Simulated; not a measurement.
# Single-point calculation, with input and output: C$_{2}$H$_{3}$NS

System: C$_{2}$H$_{3}$NS.
Method: RKS PBE1PBE-d3bj/def2-SVPD.

The geometry comes from this level: PBE0-D4/def2-TZVP.

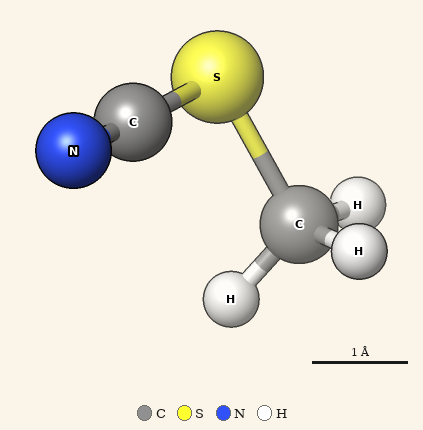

The input geometry (ball-and-stick view, seen at a tilt). Bond lengths as drawn: C–H 1.09 Å, C–N 1.16 Å and C–S 1.68 to 1.81 Å.

### Input
```yaml
crystal:
  periodic: [false, false, false]
  atoms:
    - {symbol: C, position_ang: [-0.605077, 0.701595, -0.225643]}
    - {symbol: S, position_ang: [0.744941, 0.348855, 0.926058]}
    - {symbol: C, position_ang: [1.122604, -1.213608, 0.439020]}
    - {symbol: N, position_ang: [1.404951, -2.289624, 0.125892]}
    - {symbol: H, position_ang: [-0.249127, 0.662032, -1.252954]}
    - {symbol: H, position_ang: [-0.928607, 1.715091, 0.012756]}
    - {symbol: H, position_ang: [-1.428486, 0.007559, -0.070928]}
basis:
  gaussian: {orbitals: def2-SVPD}
hamiltonian: {xc: {name: PBE1PBE}, dispersion: d3bj}
scf: {lower_state_search: full}
output: {forces: true}
```

Launched with:
```bash
dft run in.yaml --threads 2 --pin off --events-out ev --progress --plain --max-ram 4352MiB
```

### What the program printed
```
Error: YAML parse error: error: line 13 column 19: hamiltonian.xc: no functional is named "PBE1PBE"; the names, which are not case-sensitive, are SVWN5, SPW92, PBE, PBE0, PBEsol, revPBE, revPBE0, RPBE, rPW86-PBE, HSE06, wPBEh, LC-wPBE, HISS, HF, BLYP, B3LYP, B3LYP5, BHLYP, CAM-B3LYP, r2SCAN, r2SCANh, r2SCAN0, r2SCAN50, B97, wB97, wB97X, wB97X-V, B97M-V, wB97M-V, B2PLYP, B2GP-PLYP, PBE0-DH, PBE-QIDH
  --> <input>:13:19
   |
11 | basis:
12 |   gaussian: {orbitals: def2-SVPD}
13 | hamiltonian: {xc: {name: PBE1PBE}, dispersion: d3bj}
   |                   ^ hamiltonian.xc: no functional is named "PBE1PBE"; the names, which are not case-sensitive, are SVWN5, SPW92, PBE, PBE0, PBEsol, revPBE, revPBE0, RPBE, rPW86-PBE, HSE06, wPBEh, LC-wPBE, HISS, HF, BLYP, B3LYP, B3LYP5, BHLYP, CAM-B3LYP, r2SCAN, r2SCANh, r2SCAN0, r2SCAN50, B97, wB97, wB97X, wB97X-V, B97M-V, wB97M-V, B2PLYP, B2GP-PLYP, PBE0-DH, PBE-QIDH
14 | scf: {lower_state_search: full}
15 | output: {forces: true}
   |
```

### What the run reported

```json
{"quantity": "outcome", "value": "refused by the program"}
{"quantity": "hardware", "value": "2 threads of Arm Neoverse V1, 23 GiB of memory available, shared host"}
```

### What went wrong

This input holds a deliberate fault: method. The program refused the input: “YAML parse error: error: line 13 column 19: hamiltonian.xc: no functional is named "PBE1PBE" …”

Time and hardware: the run behind this (7 atoms in its input) lasted 0.05 s of wall time on 2 threads of Arm Neoverse V1. The machine was shared, and the program was a development build.
